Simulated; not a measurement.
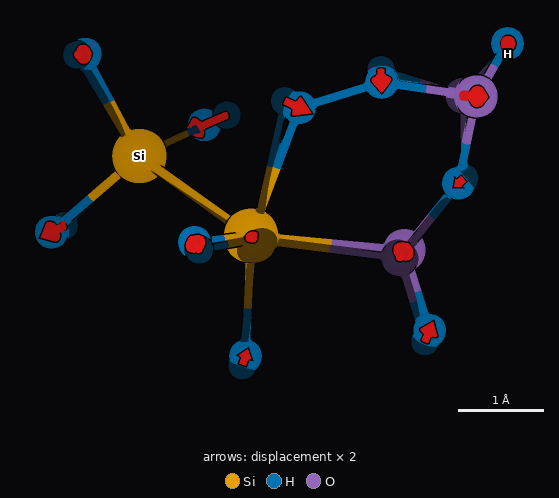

This is a saddle-point search of Si₂H₁₀O₂. The starting structure is drawn faded, the final one solid; red arrows show the displacements, 2 times their true length. The two geometries are superimposed by the best rigid fit.

Style: ball-and-stick. Shown at a tilt.

These are results of RKS CAM-B3LYP-D4/STO-3G, not measurements.

Input file:
```yaml
crystal:
  periodic: [false, false, false]
  atoms:
    - {symbol: Si, position_ang: [-0.251926, -0.876395, 0.311317]}
    - {symbol: H, position_ang: [0.182566, 0.651505, 0.953711]}
    - {symbol: H, position_ang: [-0.524026, -2.192505, -0.458756]}
    - {symbol: H, position_ang: [-0.199954, -1.452123, 1.717336]}
    - {symbol: Si, position_ang: [-2.252378, 0.276424, -0.242979]}
    - {symbol: H, position_ang: [2.048791, 0.160613, -0.315558]}
    - {symbol: O, position_ang: [1.201900, -0.753399, -0.636235]}
    - {symbol: H, position_ang: [1.312896, 1.108126, 0.833149]}
    - {symbol: O, position_ang: [2.177485, 0.981069, 0.318045]}
    - {symbol: H, position_ang: [-2.638861, 1.130482, 0.967549]}
    - {symbol: H, position_ang: [-1.755996, 1.159189, -1.352357]}
    - {symbol: H, position_ang: [-3.253267, -0.493391, -0.612102]}
    - {symbol: H, position_ang: [1.469062, -1.621239, -1.121933]}
    - {symbol: H, position_ang: [2.377313, 1.815690, -0.256749]}
basis:
  gaussian: {orbitals: STO-3G}
hamiltonian: {xc: {name: CAM-B3LYP}, dispersion: d4}
saddle:
  f_tol: 0.1
  max_steps: 40
  mode_guess:
    - [0.0517, -0.1865, -0.1536]
    - [0.2536, 0.3051, 0.0628]
    - [-0.1068, -0.1277, 0.0041]
    - [0.0579, 0.0785, -0.0507]
    - [0.0591, 0.0146, -0.0023]
    - [0.2652, 0.5010, 0.1928]
    - [-0.1214, -0.0786, -0.0016]
    - [-0.4892, -0.1646, 0.0983]
    - [0.0229, -0.1968, -0.1237]
    - [0.0283, -0.0080, -0.0015]
    - [-0.0046, 0.0083, -0.0139]
    - [0.0395, -0.0072, 0.0367]
    - [-0.0846, -0.0437, -0.0206]
    - [0.0285, -0.0946, -0.0268]
```

Launched with:
```bash
dft run in.yaml --threads 8 --pin off --events-out ev --progress --plain --max-ram 19148MiB
```

Describe the change and its energy.

Answer. The atom that moves furthest after the best rigid fit is H11 (0.34 Å). Largest moves by element: H 0.34 Å, O 0.26 Å, Si 0.09 Å. Among the contacts that change: H2–H8 1.225 → 1.062 Å, H6–O9 1.045 → 1.202 Å, Si5–H12 1.316 → 1.440 Å, H8–O9 1.014 → 1.136 Å. Bond angles that change, for instance: H6–O9–H8 107.5° → 84.7°, Si1–Si5–H11 100.3° → 111.2°, H2–Si1–H3 171.3° → 162.5°. Over 17 geometry steps the energy falls by 1.786 eV. The largest force component goes from 6 to 0.018 eV/Å. The forces were under the threshold at step 10 (counted from 0), but the run went on from there.

Limits of the set-up: STO-3G is a minimal basis, so the numbers are rough.

A run of the calculation behind this (14 atoms in its input) took 56 s of wall time on 8 threads of Arm Neoverse V1. The host was shared with other jobs. The program was a development build.
